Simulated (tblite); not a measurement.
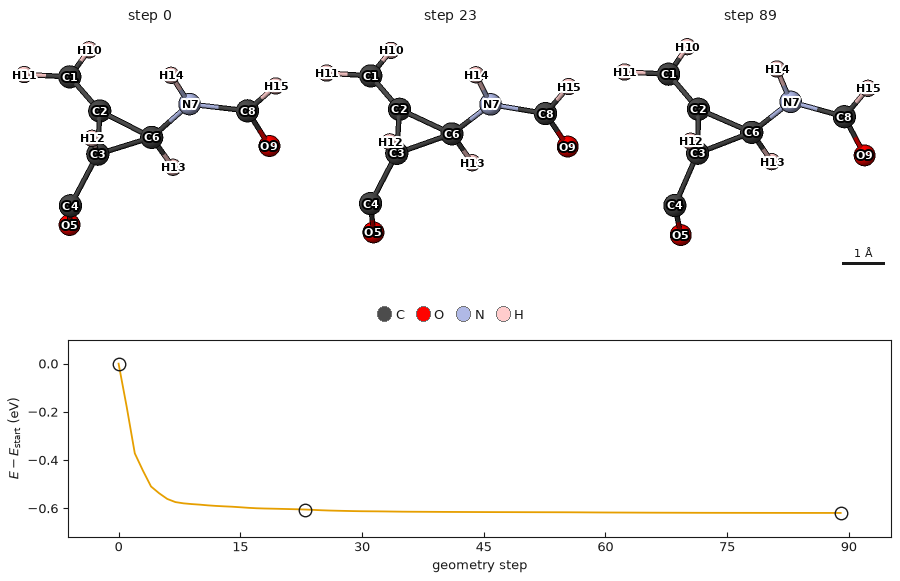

Frames of a relaxation of C$_{6}$H$_{6}$NO$_{2}$ (multiplicity 2), marked on the history of the run. A ball-and-stick model, seen at a tilt.

All numbers below come from GFN2-xTB geometry optimisation, gas phase (tblite 0.8.0). 

What happens along the run?

Answer. Over 89 geometry steps the energy falls by 0.619 eV. The atom that moves furthest after the best rigid fit is O5 (0.39 Å). Largest moves by element: O 0.39 Å, H 0.33 Å, C 0.16 Å, N 0.15 Å. Among the contacts that change: N7–C8 1.420 → 1.355 Å, C3–C6 1.507 → 1.569 Å, C8–O9 1.263 → 1.202 Å, C6–N7 1.464 → 1.418 Å. Among the angles between lasting bonds that change: N7–C8–H15 122.3° → 111.5°, C3–C4–O5 125.0° → 134.6°, O9–C8–H15 116.0° → 123.4°. From step 0 to 23: O5 moves most (0.24 Å), energy −0.605 eV. From step 23 to 89: O9 moves most (0.31 Å), energy −0.014 eV.

Cost: the GFN2-xTB geometry optimisation behind this (15 atoms in its input) took 0.5 s (wall time) on one thread of Arm Neoverse V1, with a peak memory of 0.24 GiB. The host was shared with other jobs, which can slow a run.
